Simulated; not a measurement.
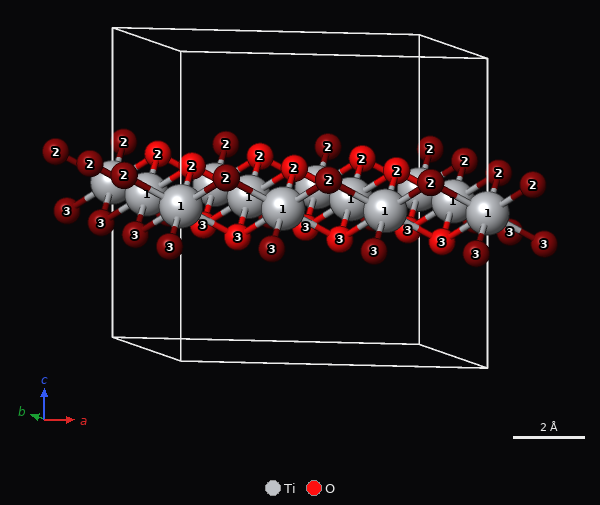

The structure as given in the input (ball-and-stick view of the 3 × 2 repeat of the cell, with the vacuum cut short, seen slightly off an axis; neighbours outside the cell are drawn fainter; atoms are numbered from 1 in the order of the input).

# Wannier-function calculation of TiO2

System: TiO2 (slab, 3 atoms in the cell).
Method: DFT, PBE, plane waves, PAW.

The geometry comes from this level: r2SCAN.

## The input
```yaml
crystal:
  lattice:
    - [2.9725861984, 0.0, 0.0]
    - [-1.4862930992, 2.5743351627, 0.0]
    - [0.0, 0.0, 28.9589108368]
  atoms:
    - { symbol: Ti, position: [0.0, 0.0, 0.3107851691] }
    - { symbol: O, position: [0.3333333333, 0.6666666667, 0.3437672042] }
    - { symbol: O, position: [0.6666666667, 0.3333333333, 0.2778031339] }
  periodic: [true, true, false]
kpoints:
  mp_grid: { grid: [9, 9, 1] }
  band_path:
    path:
      - [0, 0, 0]
      - [0.5, 0, 0]
      - [0.3333333333333, 0.3333333333333, 0]
      - [0, 0, 0]
    npoints: 10
hamiltonian:
  xc: pbe
scf:
  occupations: { method: fixed }
  n_extra_bands: 8
output:
  forces: false
  stress: false
  eigenvalues: true
  wannier:
    kmesh: [6, 6, 1]
    projections: [{ species: O, l: s, shell: 2 }, { species: O, l: p, shell: 2 }]
    minimise: true
    write_hr: true
    conv_tol: 1.0e-08
    max_iter: 1000
    disentanglement: { window: [0.5, -16.31] }
```

Hardware: 4 threads of Arm Neoverse V2, 24 GiB of memory available, shared host.

Command:
```bash
dft run input.yaml --threads 4 --pin off --max-ram 5529MiB --backend cpu --events-out ev --progress --plain --runs-dir out
```

## The program's output
```
Error: invalid value for `output.wannier.disentanglement.window`: [0.5, -16.31] eV must be finite with min < max
```

## What the run reported

- outcome: refused by the program

Some settings of this run were drawn to be unusual or wrong. The program refused the input: “invalid value for `output.wannier.disentanglement.window`: [0.5, -16.31] eV must be finite with min < max”

Time and hardware: the run behind this (3 atoms in its input) lasted 0.05 s of wall time on 4 threads of Arm Neoverse V2. The machine was shared, and the program was a development build.
